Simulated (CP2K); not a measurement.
# Thieno[3,2-b]thiophene: bond lengths and angles

Thieno[3,2-b]thiophene (C₆H₄S₂), its geometry optimised with PBE in CP2K. Hydrogen atoms carry no label.

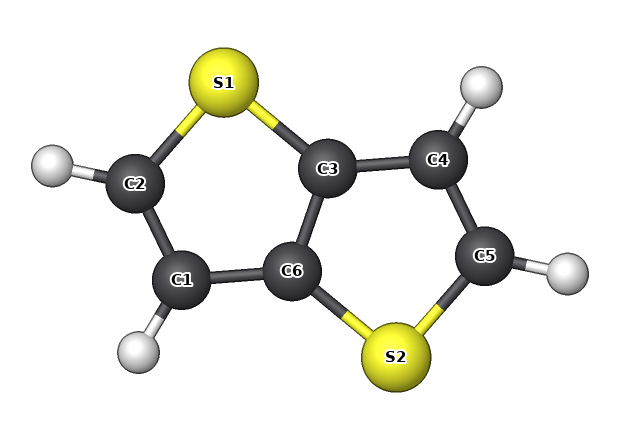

All atoms other than hydrogen lie in one plane, to within 0.01 Å. Among the bonds without hydrogen the shortest is a C–C bond with 1.376 Å, the longest a C–S bond with 1.734 Å.

| bond | length (Å) |
| --- | --- |
| C1–C2 | 1.376 |
| C1–C6 | 1.423 |
| C2–S1 | 1.734 |
| S1–C3 | 1.731 |
| C3–C4 | 1.423 |
| C3–C6 | 1.405 |
| C4–C5 | 1.376 |
| C5–S2 | 1.734 |
| S2–C6 | 1.731 |

| angle | degrees |
| --- | --- |
| C2–C1–C6 | 110.9 |
| C1–C2–S1 | 113.3 |
| C2–S1–C3 | 91.5 |
| S1–C3–C4 | 135.7 |
| S1–C3–C6 | 110.5 |
| C4–C3–C6 | 113.8 |
| C3–C4–C5 | 110.9 |
| C4–C5–S2 | 113.3 |
| C5–S2–C6 | 91.5 |
| C1–C6–C3 | 113.8 |
| C1–C6–S2 | 135.7 |
| C3–C6–S2 | 110.5 |

Run time: 2.5 min on 2 threads of Arm Neoverse V1, shared host (CP2K, relaxation, PBE, C6H4S2, 12 atoms, basis TZV2P-MOLOPT).
